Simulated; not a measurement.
# BePd3C (built on the sites of a database entry of CaPd3C), mode at Γ of 107.6i cm⁻¹, pattern of space group no. 38: energy from the parent against largest atomic shift, fitted and tested on a withheld row

System: BePd3C (built on the sites of a database entry of CaPd3C), mode at Γ of 107.6i cm⁻¹, pattern of space group no. 38, 1 Be, 3 Pd and 1 C in the cell. Cell as run: a = 4.016, b = 4.016, c = 4.016 Å, angles 90.0, 90.0, 90.0°, 5 atoms. From the study “BePd3C (built on the sites of a database entry of CaPd3C): a soft mode frozen in”.

Method: DFT PBEsol, scalar-relativistic, plane waves, PAW. Settings shared by all rows: cutoff 420 eV, Methfessel-Paxton occupations, smearing width 0.2 eV. Of the 6 patterns followed to their end from this parent, this one ends 7.53 meV/atom above the lowest, P2_1/m. Another end point lies within 1 meV/atom; how such a difference moves with mesh and cutoff was not tested. Each path keeps the symmetry of its pattern, so a lower phase may lie along a pattern not tried. A phonon run warned that its eigensolver left some bands unconverged in a pass. The starting cell was built on a prototype and not taken from a measurement, so the phase need not exist.

The table, with one value held back:

```
largest atomic shift (Å)  energy from the parent (meV/atom)
                       0                               0.00
                    0.04                              -0.07
                    0.08                              -0.28
                    0.14                              -0.82
                    0.22                              -1.74
                    0.32                              -2.52
                    0.45                                  ?
                     0.6                              13.07
```

Fit the rows given and predict the energy from the parent at largest atomic shift = 0.45 Å.

**Law.** Measured from the parent, where it is zero, the energy is expanded in even powers of the amplitude, as for a mode whose two signs are alike. In symbols, E = c2 u² + c4 u⁴ + c6 u⁶, with energy from the parent in meV/atom.

**Fit.** Least squares on 6 rows gives c2 = -45.6692, c4 = 196.876 and c6 = 85.6428.

```
largest atomic shift (Å)  computed     fit  computed − fit
                    0.04     -0.07  -0.073           0.003
                    0.08     -0.28  -0.284           0.004
                    0.14     -0.82  -0.819          -0.001
                    0.22     -1.74  -1.739          -0.001
                    0.32     -2.52  -2.520           0.000
                     0.6     13.07  13.070           0.000
```

The quadratic term is negative, so the parent is unstable along this mode; the fit's minimum lies at u = 0.329 Å, 2.53 meV/atom down.

**Prediction.** At largest atomic shift = 0.45 Å the law predicts -0.464 meV/atom. The computed value is -0.50 meV/atom, 0.036 below the prediction. The row lies between fitted rows, so this is an interpolation. The miss is 17 times the rms residual of the fit, 0.002.

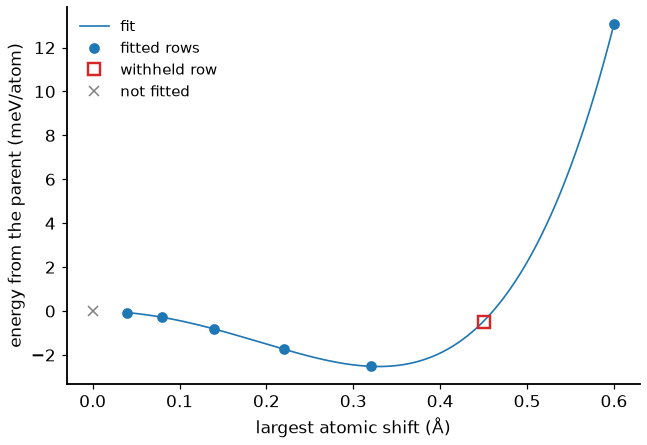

The rows, the fitted law and the withheld row.

Measured cost of this study's runs, whether or not they are used above (PBEsol, BePd3C, cutoff 420 eV), all on 4 threads of Arm Neoverse V1, shared host:

| run | atoms | k-mesh | q-mesh | runs | wall time |
| --- | --- | --- | --- | --- | --- |
| SCF | 5 | 6×6×6 | – | 1 | 1.3 s |
| cell relaxation | 5 | 6×6×6 | – | 1 | 3.1 s |
| cell relaxation | 5 | 10×10×10 | – | 2 | 6.5 to 58 s each |
| cell relaxation | 5 | 12×12×12 | – | 3 | 6 s to 2.6 min each |
| DFPT phonons | 5 | 12×12×12 | – | 1 | 2 min |
| DFPT phonons | 5 | 12×12×12 | 4×4×4 | 1 | 61 min |
| SCF | 10 | 10×10×6 | – | 23 | 11 to 45 s each |
| cell relaxation | 10 | 10×10×6 | – | 3 | 2.8 to 15 min each |
| SCF | 5 | 12×12×12 | – | 26 | 2.6 to 38 s each |
| DFPT phonons | 5 | 10×10×10 | – | 1 | 2.9 min |
| cell relaxation | 5 | 9×9×9 | – | 1 | 40 s |
| DFPT phonons | 5 | 9×9×9 | – | 1 | 2.2 min |

[Logs are printed without paths, hosts, clocks, repeated set-up lines and the standing remarks that a program may print on its own settings, such as how far it seeks lower states.]

[Hosts, paths, dates, database ids (printed as entryN), source tags and the programs' standing remarks are cut or masked in the printed files.]
